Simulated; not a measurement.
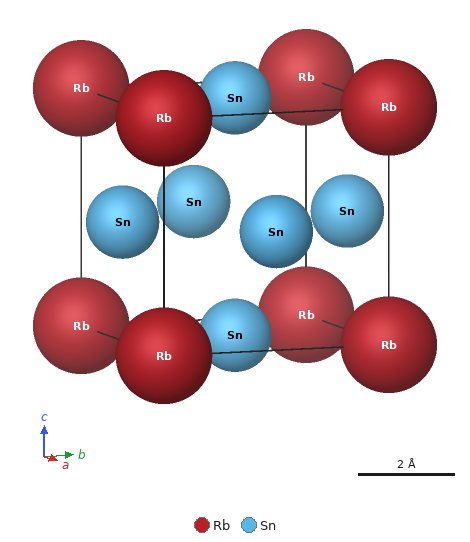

Figure 1. The structure (spheres-only view of the cell of the calculation, seen slightly off an axis).

Single-point calculation of RbSn$_{3}$

RbSn$_{3}$ (4 atoms in the cell), computed with DFT, PBE, plane waves, PAW, no spin polarisation.

The structure was made by swapping elements on the sites of another compound; it need not be a known phase.

### Input file
```yaml
crystal:
  lattice:
    - [5.0073402316, 0.0, 0.0]
    - [0.0, 5.0073402316, 0.0]
    - [0.0, 0.0, 5.0073402316]
  atoms:
    - { symbol: Rb, position: [0.0, 0.0, 0.0] }
    - { symbol: Sn, position: [0.0, 0.5, 0.5] }
    - { symbol: Sn, position: [0.5, 0.0, 0.5] }
    - { symbol: Sn, position: [0.5, 0.5, 0.0] }
basis:
  ecutwfc: 420
kpoints:
  mp_grid: { grid: [12, 12, 12] }
hamiltonian:
  xc: pbe
scf:
  occupations: { method: gaussian, width: 0.1 }
  initial_density: { chi_scale: 0.0 }
  mixing: { preconditioner: none }
output:
  forces: true
  eigenvalues: true
  stress: true
```

Run on 1 thread of Arm Neoverse V1, 24 GiB of memory available, shared host.

Launch command:
```bash
dft run input.yaml --threads 1 --pin off --max-ram 2560MiB --backend cpu --events-out ev --progress --plain --runs-dir out
```

### Log
```
Engine: dft, aarch64-unknown-linux-gnu
Pseudopotentials: kind: paw
Pseudopotential: Rb, paw, valence charge 9, recommended cutoff 420 eV (normal), Rb.paw
Pseudopotential: Sn, paw, valence charge 14, recommended cutoff 420 eV (normal), Sn.paw
Functional definition: PBE
  parameter kappa = 0.804
  parameter beta = 0.06672455060314922
  exchange = pbe_x(kappa = kappa, mu = beta*pi^2/3)
  correlation = pbe_c(beta = beta)
Crystal: 4 atoms, lattice volume = 125.551 Å³
Basis set: ecut = 420 eV, 2517 PW (Γ), exchange–correlation on 72×72×72 points (8 copies of the dense FFT grid, shifted against one another)
Bands: 31, of which v1, the nominal top of the filled ones, is band 26 counted from 1 (25 counted from 0)
Symmetry: 48 space group operations
Space group: Pm-3m (ITA 221), of the structure as read, at distance tolerance 5.0e-5 Å
k-points: 84 of 1728
Non-local potential: Rb, projectors of the file, l = 0: 3, l = 1: 2, l = 2: 2
Non-local potential: Sn, projectors of the file, l = 0: 2, l = 1: 2, l = 2: 2, l = 3: 2
PAW form: soft (Blöchl's): semilocal exchange-correlation on the pseudo side does not see the compensation charge
PAW one-centre angular grid: Rb, 110 points (default); XC on 64 Gauss nodes
PAW one-centre angular grid: Sn, 590 points (default); XC on 64 Gauss nodes
Initial density: superposition of atomic densities (chi_scale 0, normalization cell)
Initial wavefunctions: pseudopotential atomic-orbital guess
Functional: x = pbe(κ = 0.804, μ = 0.2195149727645171), c = pbe(β = 0.06672455060314922)
SCF iter   1: F=—  HF=-21339.700987 eV  |F-HF|=—  |Δ(HF+E_count)|=         —  Δρ=9.72e-3  dr2=1.75e-1  ethr=3.10e-3  ⟨swp⟩=7.2  Hψ=11947  notcnv=0
SCF iter   2: F=—  HF=-21339.648196 eV  |F-HF|=—  |Δ(HF+E_count)|=   5.28e-2  Δρ=4.41e-3  dr2=2.08e-2  ethr=3.43e-4  ⟨swp⟩=2.4  Hψ=5373  notcnv=0  defer=88
SCF iter   3: F=—  HF=-21339.649249 eV  |F-HF|=—  |Δ(HF+E_count)|=   1.05e-3  Δρ=1.35e-3  dr2=1.94e-3  ethr=4.07e-5  ⟨swp⟩=1.9  Hψ=2686  notcnv=0  defer=88
SCF iter   4: F=—  HF=-21339.649606 eV  |F-HF|=—  |Δ(HF+E_count)|=   3.57e-4  Δρ=1.70e-4  dr2=7.13e-5  ethr=3.81e-6  ⟨swp⟩=2.3  Hψ=4443  notcnv=0  defer=88
SCF iter   5: F=—  HF=-21339.649584 eV  |F-HF|=—  |Δ(HF+E_count)|=   2.22e-5  Δρ=4.44e-5  dr2=1.57e-6  ethr=1.40e-7  ⟨swp⟩=2.0  Hψ=4663  notcnv=0  defer=88
SCF iter   6: F=—  HF=-21339.649584 eV  |F-HF|=—  |Δ(HF+E_count)|=   8.13e-7  Δρ=8.23e-6  dr2=1.17e-7  ethr=1.96e-10  ⟨swp⟩=11.6  Hψ=14180  notcnv=0
SCF iter   7: F=-21339.649584 eV  HF=-21339.649584 eV  |F-HF|=6.58e-10  |Δ(HF+E_count)|=   4.44e-8  Δρ=1.56e-6  dr2=2.83e-9  ethr=1.96e-10  ⟨swp⟩=4.5  Hψ=8131  notcnv=0
SCF 1 converged in 7 iterations: F = -21339.649584 eV  dr2 = 2.83e-9
  greatest PAW one-centre occupation: 0.991 electrons in one spin orbital (limit 2), on the Sn atom at site 2 (counted from 0), in its partial waves of l = 2
```

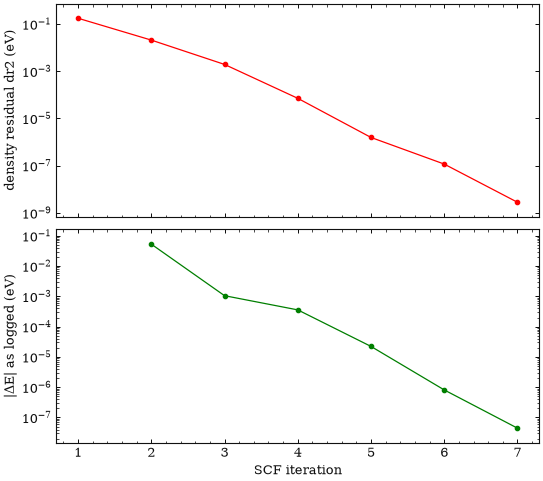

Figure 2. Convergence of the self-consistent field: density residual dr2 and size of the energy change against the SCF iteration. The residual falls at every step.

```
SCF converged after 7 iterations
Free energy (F): -21339.649584 eV
Harris-Foulkes:  -21339.649584 eV  (|F-HF|=6.58e-10)
Internal energy: -21339.636604 eV  (E = F + TS)
E sigma→0 (E₀):  -21339.643094 eV
Entropy (-TS):   -0.012980 eV (-3.245 meV/atom)
Fermi energy:    8.353665 eV
--- Per-component energies (eV) ---
  E_band       = -377.588322
  E_kinetic    = 750.374140
  E_local      = -3351.223101  (includes V_loc(G=0)·N_el)
  E_nonlocal   = 75.380502
  E_hartree    = 1834.376735
  E_xc         = -1278.203759
  E_vxc        = -424.543945  (∫ρ·V_xc dr)
  E_paw        = -15022.870197  (= ΣΔE_a)
  E_vpaw       = -1096.332000  (= ΣTr[D̂ρ^β])
  E_aug_tail   = -0.000002  (compensation charges beyond the density's cutoff)
  E_ewald      = -4347.470921
  E_smearing   = -0.012980  (= −TS)
  E_closure    = 0.000000  (closes the sum)
  Σ components = -21339.649584   (vs F -21339.649584, Δ=0.00e0)
--- Forces (eV/Å), atoms counted from 1 ---
  atom   1  Rb    -0.00000000     0.00000000     0.00000000
  atom   2  Sn     0.00000000     0.00000000     0.00000000
  atom   3  Sn     0.00000000    -0.00000000    -0.00000000
  atom   4  Sn     0.00000000    -0.00000000    -0.00000000
  max |Σ_I F_I| component: 4.42e-29 eV/Å
--- Stress (GPa, compression-positive) ---
       -0.040270       0.000000       0.000000
       -0.000000      -0.040270       0.000000
        0.000000       0.000000      -0.040270
  P = ⅓ Tr σ = -0.0403 GPa (-0.403 kbar)
--- Band table (eV; the first three rows and the last of 84) ---
  k-point 0: bands = ["-18.3228", "-12.9236", "-12.9236", "-12.9236", "-12.9097", "-12.8751", "-12.8751", "-12.8554", "-12.8554", "-12.8554", "-12.8300", "-12.8300", "-12.7970", "-12.7818", "-12.7818", "-12.7818", "-2.6024", "-2.6024", "-2.6024", "-0.7478", "3.4530", "3.4530", "6.6414", "6.6414", "6.6414", "10.4419", "10.4419", "10.4419", "11.4450", "12.6622", "12.6622"]
  k-point 1: bands = ["-18.3226", "-12.9232", "-12.9214", "-12.9214", "-12.9085", "-12.8750", "-12.8739", "-12.8558", "-12.8555", "-12.8555", "-12.8311", "-12.8300", "-12.7981", "-12.7842", "-12.7842", "-12.7818", "-2.6267", "-2.6001", "-2.6001", "-0.6874", "3.3141", "3.4702", "6.6617", "6.6617", "6.7701", "10.1530", "10.3000", "10.3000", "11.5854", "12.5357", "12.9110"]
  k-point 2: bands = ["-18.3220", "-12.9223", "-12.9149", "-12.9149", "-12.9051", "-12.8747", "-12.8704", "-12.8567", "-12.8556", "-12.8556", "-12.8344", "-12.8299", "-12.8013", "-12.7912", "-12.7912", "-12.7818", "-2.6887", "-2.5937", "-2.5937", "-0.5168", "2.9576", "3.5187", "6.7196", "6.7196", "7.1057", "9.5943", "9.9790", "9.9790", "11.9683", "12.1189", "12.6694"]
  k-point 83: bands = ["-18.3161", "-12.8887", "-12.8887", "-12.8887", "-12.8879", "-12.8863", "-12.8863", "-12.8863", "-12.8455", "-12.8455", "-12.8348", "-12.8348", "-12.8348", "-12.7935", "-12.7935", "-12.7935", "-2.6995", "-2.6995", "-2.6995", "1.9237", "1.9237", "1.9237", "4.6963", "6.5802", "6.5802", "6.5802", "11.8623", "13.5669", "13.5669", "13.5669", "13.5920"]
```

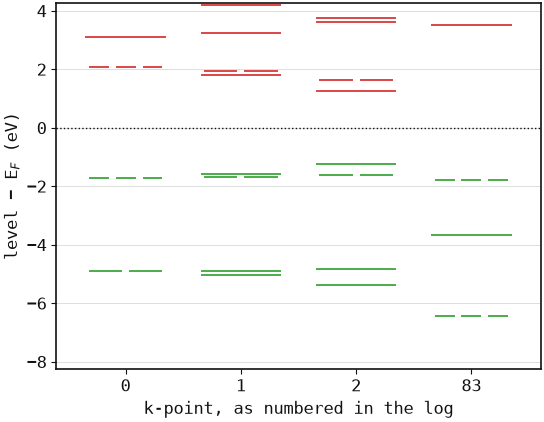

Figure 3. Kohn–Sham levels near the Fermi level (dotted) at the few k-points that the log prints; levels within 0.02 eV of each other stand side by side. The system is metallic on the full mesh.

### Results in brief

- outcome: converged
- space group (tolerance 0.01 Å): Pm-3m (221)
- electrons treated: 51
- free energy: −21339.6496 eV
- Fermi energy: 8.354 eV
- gap on the k-point mesh: none (metallic)
- pressure: −0.04 GPa
- largest force (length of the vector): under 0.001 eV/Å
- wall time: 21 s
- peak memory: 0.48 GiB

Settings chosen away from the usual ones: scf.initial_density.chi_scale set to 0.0; kpoints.mp_grid.grid set to [12, 12, 12] (from [10, 10, 10]); scf.mixing.preconditioner set to none.
